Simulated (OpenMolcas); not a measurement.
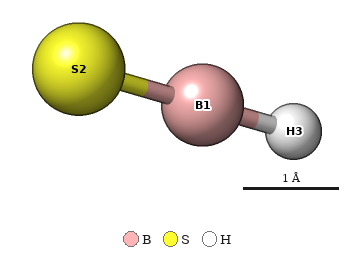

Figure 1. The structure as given in the input (ball-and-stick view, seen at an oblique angle; atoms are numbered from 1 in the order of the input).

Excited-state calculation of BHS (charge +1) (part 1 of 2)

BHS (hydrogen boron sulfide), charge +1, multiplicity 2, computed with MC-PDFT (tOreLYP)/ANO-XS-VDZ, DKH2 (OpenMolcas 26.06).

The geometry is that of the parent species in another charge or spin state. The geometry comes from this level: PBE0-D4/def2-TZVP.

The input
```
* BHS MC-PDFT
>>> EXPORT MOLCAS_PRINT=2

&GATEWAY
 Coord
 3
 angstrom
 B       -0.038660      -0.014560       0.134750
 S        0.399170       0.147640      -1.393290
 H       -0.360510      -0.133080       1.258530
 Basis
 ANO-XS-VDZ
 Group
 NoSym
 RICD

&SEWARD
 Relativistic
 R02E00

&RASSCF
 FileOrb
 $CurrDir/step2.RasOrb
 Spin
 2
 Nactel
 7 0 0
 Inactive
 7
 Ras2
 8
 CIRoot
 2 2 1
 OrbListing
 Few
 OrbAppear
 Compact

&MCPDFT
 KSDFT
 T:OreLYP
```

Machine: 1 thread of Arm Neoverse V1, 24 GiB of memory available, shared host.

Launched with:
```bash
export MOLCAS_MEM=1860
pymolcas step16.inp > step16.log
```

What the program printed
```
--- Start Module: gateway ---

                                              &GATEWAY

                       available to each process: 1.9 GB of memory, 1 thread

++    Symmetry information:
      ---------------------

                    Character Table for C1

                             E
                    a        1  x, y, xy, Rz, z, xz, Ry, yz, Rx, I
--

++    Basis set information:
      ----------------------

      Basis set label: B.ANO-XS...3S2P.

      Electronic valence basis set:
      ------------------
      Associated Effective Charge   5.000000 au
      Associated Actual Charge      5.000000 au
      Nuclear Model: Finite nucleus - Gaussian distribution
        Gaussian exponent, Xi/bohr**(-2):  7.11787E+08

      Shell  nPrim  nBasis  Cartesian Spherical Contaminant
         s       8       3        X
         p       4       2        X

      Basis set label: S.ANO-XS...4S3P.

      Electronic valence basis set:
      ------------------
      Associated Effective Charge  16.000000 au
      Associated Actual Charge     16.000000 au
      Nuclear Model: Finite nucleus - Gaussian distribution
        Gaussian exponent, Xi/bohr**(-2):  4.04080E+08

      Shell  nPrim  nBasis  Cartesian Spherical Contaminant
         s      11       4        X
         p       7       3        X

      Basis set label: H.ANO-XS...2S.

      Electronic valence basis set:
      ------------------
      Associated Effective Charge   1.000000 au
      Associated Actual Charge      1.000000 au
      Nuclear Model: Finite nucleus - Gaussian distribution
        Gaussian exponent, Xi/bohr**(-2):  2.12482E+09

      Shell  nPrim  nBasis  Cartesian Spherical Contaminant
         s       4       2        X
--

++    Molecular structure info:
      -------------------------

                    ************************************************
                    **** Cartesian Coordinates / bohr, angstrom ****
                    ************************************************

     Center  Label                x              y              z                     x              y              z
        1      B1              -0.073057      -0.027514       0.254641             -0.038660      -0.014560       0.134750
        2      S2               0.754322       0.278999      -2.632937              0.399170       0.147640      -1.393290
        3      H3              -0.681265      -0.251485       2.378277             -0.360510      -0.133080       1.258530

                    ***************************************
                    *    InterNuclear Distances / bohr    *
                    ***************************************

               1 B1            2 S2            3 H3
    1 B1       0.000000
    2 S2       3.019372        0.000000
    3 H3       2.220340        5.239712        0.000000

                    *******************************************
                    *    InterNuclear Distances / angstrom    *
                    *******************************************

               1 B1            2 S2            3 H3
    1 B1       0.000000
    2 S2       1.597783        0.000000
    3 H3       1.174954        2.772736        0.000000
--

            Nuclear Potential Energy             31.80108482 au

--- Stop Module: gateway /rc=_RC_ALL_IS_WELL_ ---

--- Start Module: seward ---

                                              &SEWARD

                       available to each process: 1.9 GB of memory, 1 thread

               SEWARD will generate:
                  Multipole Moment integrals up to order  2
                  Kinetic Energy integrals
                  Nuclear Attraction integrals (finite nuclei - Gaussian type)
                  One-Electron Hamiltonian integrals
                  Velocity integrals
                  Relativistic Douglas-Kroll-Hess integrals:
                    - Parametrization         : EXP
                    - DKH order of Hamiltonian: 2
                    - DKH order of Properties : 0
                         - multipole moment operators
                         - electric potential operators
                         - contact operators
                  Orbital angular momentum around (  0.5144   0.1901  -1.7954 )
                  Velocity quadrupole around (  0.5144   0.1901  -1.7954 )
                  RI decomposed two-electron repulsion integrals stored Cholesky style
                   - acCD auxiliary basis
                   - CD Threshold:   1.00E-04

                   Integrals are discarded if absolute value <: 1.00E-14
                   Integral cutoff threshold is set to       <: 1.00E-16

            Nuclear Potential Energy             31.80108482 au

      Basis set specifications :
      Symmetry species         a
      Basis functions           24

--- Stop Module: seward /rc=_RC_ALL_IS_WELL_ ---

--- Start Module: rasscf ---

                                              &RASSCF

                       available to each process: 1.9 GB of memory, 1 thread

      Header of the ONEINT file:
      --------------------------

      OrdInt status: non-squared

      Cartesian coordinates in angstrom:
      -----------------------------------------------------
      No.  Label        X            Y            Z
      -----------------------------------------------------
       1   B1        -0.03866000  -0.01456000   0.13475000
       2   S2         0.39917000   0.14764000  -1.39329000
       3   H3        -0.36051000  -0.13308000   1.25853000
      -----------------------------------------------------
      Nuclear repulsion energy =   31.80108482

++    Wave function specifications:
      -----------------------------

      Number of closed shell electrons          14
      Number of electrons in active shells       7
      Max number of holes in RAS1 space          0
      Max nr of electrons in RAS3 space          0
      Number of inactive orbitals                7
      Number of active orbitals                  8
      Number of secondary orbitals               9
      Spin quantum number                      0.5
      State symmetry                             1
--

++    Orbital specifications:
      -----------------------

      Symmetry species                           1
                                                 a
      Frozen orbitals                            0
      Inactive orbitals                          7
      Active orbitals                            8
      RAS1 orbitals                              0
      RAS2 orbitals                              8
      RAS3 orbitals                              0
      Secondary orbitals                         9
      Deleted orbitals                           0
      Number of basis functions                 24
--

++    CI expansion specifications:
      ----------------------------

      Number of CSFs                          2352
      Number of determinants                  3920
      Number of root(s) required                 2
      Root chosen for geometry opt.              2
      CI roots used                              1     2
      weights                                0.500 0.500
      highest root included in the CI            2
      max. size of the explicit Hamiltonian    200
--

++    Optimization specifications:
      ----------------------------

      RASSCF algorithm: LK RI/DF
      Maximum number of macro iterations       200
      Maximum number of SX iterations          100
      Threshold for RASSCF energy            1.000E-08
      Threshold for max MO rotation          1.000E-01
      Threshold for max BLB element          1.000E-04
      Level shift parameter                  5.000E-01
      Make Quasi-Newton update
--

      The MO-coefficients are taken from the file:
      step2.RasOrb
      Title: RASSCF average (pseudo-natural) orbitals

      Total molecular charge    1.00

      ************************************************************************************************************************
      *                                            Wave function control section                                             *
      ************************************************************************************************************************

                                         RASSCF iterations: Energy and convergence statistics
                                         ----------------------------------------------------

          iter iter root      energy       change     param      element    value   shift minimum  type update hh:mm:ss
 Nr of preliminary CI iterations:   5
        1   1   65    0  -423.50973539    0.00E+00   1.24E-01*   9  20 1 -7.99E-02*  0.00   0.00    SX    NO    0:00:00
        2   3    9    0  -423.53133151   -2.16E-02*  3.93E-02    6  22 1  8.68E-03*  0.00   0.00    SX    NO    0:00:00
        3   1    8    0  -423.53187401   -5.43E-04* -9.57E-03    7  20 1 -2.58E-03*  0.00   0.00    SX    NO    0:00:00
        4   4    8    0  -423.53193702   -6.30E-05*  5.51E-03    8  24 1  6.13E-04*  0.00   0.00    SX    NO    0:00:00
        5   3    7    0  -423.53194648   -9.46E-06*  2.71E-03    9  20 1 -2.13E-04*  0.00   1.50    LS   YES    0:00:00
        6   4    7    0  -423.53194763   -1.15E-06*  7.21E-04    7  20 1  3.12E-04*  0.00   1.00    QN   YES    0:00:00
        7   3    6    0  -423.53194799   -3.59E-07* -4.34E-04    7  20 1  1.02E-04*  0.00   1.32    QN   YES    0:00:00
        8   3    5    0  -423.53194802   -3.69E-08*  7.33E-05    7  20 1 -1.95E-05   0.00   0.99    QN   YES    0:00:00
        9   1    5    0  -423.53194802   -1.13E-09   5.40E-05    7  20 1 -5.53E-06   0.00   1.52    QN   YES    0:00:00
      Convergence after  9 iterations
       10   1    5    0  -423.53194802   -2.23E-10   5.40E-05    7  23 1 -1.09E-06   0.00   1.52    QN   YES    0:00:00

      ************************************************************************************************************************
                                                      Wave function printout:
                       occupation of active orbitals, and spin coupling of open shells (u,d: Spin up or down)
      ************************************************************************************************************************

      Note: transformation to natural orbitals
      has been made, which may change the order of the CSFs.

      printout of CI-coefficients larger than  0.05 for root  1
      energy=    -423.531948
      conf/sym  11111111     Coeff  Weight
             1  222u0000   0.96967 0.94025
            46  22uu0d00  -0.06030 0.00364
            71  22u0ud00  -0.08650 0.00748
           120  220u0200   0.10120 0.01024
           156  u2du0ud0   0.05162 0.00266
           195  ud2u00ud   0.05801 0.00336

      printout of CI-coefficients larger than  0.05 for root  2
      energy=    -423.531948
      conf/sym  11111111     Coeff  Weight
             2  22u20000   0.96967 0.94025
            45  22uud000  -0.06030 0.00364
            69  22u02000  -0.10120 0.01024
           118  220udu00   0.08619 0.00743
           323  udu200ud   0.05801 0.00336

      Natural orbitals and occupation numbers for root  1
      sym 1:   1.970624   1.976614   1.953474   0.989139   0.019923   0.048724   0.026747   0.014755

      Natural orbitals and occupation numbers for root  2
      sym 1:   1.970624   1.976614   0.989139   1.953474   0.048724   0.019924   0.026747   0.014755

      ************************************************************************************************************************
      *                                                    Final results                                                     *
      ************************************************************************************************************************

++    Final optimization conditions:
      ------------------------------

      Average CI energy                            -423.53194802
      RASSCF energy for state  2                   -423.53194802
      Super-CI energy                                -0.00000000
      RASSCF energy change                            0.00000000
      Max change in MO coefficients              -4.814E-05
      Max non-diagonal density matrix element     5.399E-05
      Maximum BLB matrix element                 -1.090E-06
      (orbital pair   7,  23 in symmetry   1)
      Norm of electronic gradient            1.391E-02
--

      Final state energy(ies):
      ------------------------

::    RASSCF root number  1 Total energy:   -423.53194803
::    RASSCF root number  2 Total energy:   -423.53194802

++    Molecular orbitals:
      -------------------

      Pseudonatural active orbitals and approximate occupation numbers

      MOLECULAR ORBITALS FOR SYMMETRY SPECIES 1: a

      INDEX  ENERGY  OCCUPATION COEFFICIENTS ...
          1  -92.6136    2.0000
                10 S2     1s     ( 1.0000)
          2   -9.3803    2.0000
                11 S2     2s     ( 0.9969)
          3   -7.9781    2.0000
                 1 B1     1s     ( 1.0003)
          4   -7.0072    2.0000
                14 S2     2px    (-0.2738)  17 S2     2py    (-0.1013)  20 S2     2pz    ( 0.9557)
          5   -7.0057    2.0000
                14 S2     2px    (-0.9502)  17 S2     2py    ( 0.1821)  20 S2     2pz    (-0.2529)
          6   -7.0057    2.0000
                14 S2     2px    ( 0.1485)  17 S2     2py    ( 0.9780)  20 S2     2pz    ( 0.1462)
          7   -1.2107    2.0000
                12 S2     3s     ( 0.9748)  21 S2     3pz    (-0.1597)
          8   -0.9603    1.9706
                 2 B1     2s     ( 0.6386)  12 S2     3s     (-0.1079)  21 S2     3pz    ( 0.3333)  23 H3     1s     ( 0.3135)

          9   -0.8806    1.9766
                 4 B1     2px    (-0.1584)   8 B1     2pz    ( 0.5529)   9 B1     3pz    (-0.1509)  12 S2     3s     ( 0.1297)
                15 S2     3px    ( 0.1313)  21 S2     3pz    (-0.4580)  23 H3     1s     ( 0.2765)
         10   -0.6336    1.4691
                 4 B1     2px    ( 0.3199)  15 S2     3px    ( 0.8042)  18 S2     3py    (-0.1541)  21 S2     3pz    ( 0.2141)

         11   -0.6336    1.4691
                 6 B1     2py    ( 0.3293)  15 S2     3px    ( 0.1256)  18 S2     3py    ( 0.8277)  21 S2     3pz    ( 0.1240)

         12   -0.0981    0.0365
                 4 B1     2px    (-0.1356)   6 B1     2py    (-0.8936)   7 B1     3py    ( 0.2122)   8 B1     2pz    (-0.1337)
                18 S2     3py    ( 0.5610)  19 S2     4py    (-0.1613)
         13   -0.0981    0.0365
                 4 B1     2px    (-0.8681)   5 B1     3px    ( 0.2061)   6 B1     2py    ( 0.1663)   8 B1     2pz    (-0.2311)
                15 S2     3px    ( 0.5450)  16 S2     4px    (-0.1566)  18 S2     3py    (-0.1044)  21 S2     3pz    ( 0.1451)
```

Timing: the OpenMolcas run behind this (3 atoms in its input) took 3.3 s (wall time) on one thread of Arm Neoverse V1. The machine was shared with other jobs, which can slow a run.
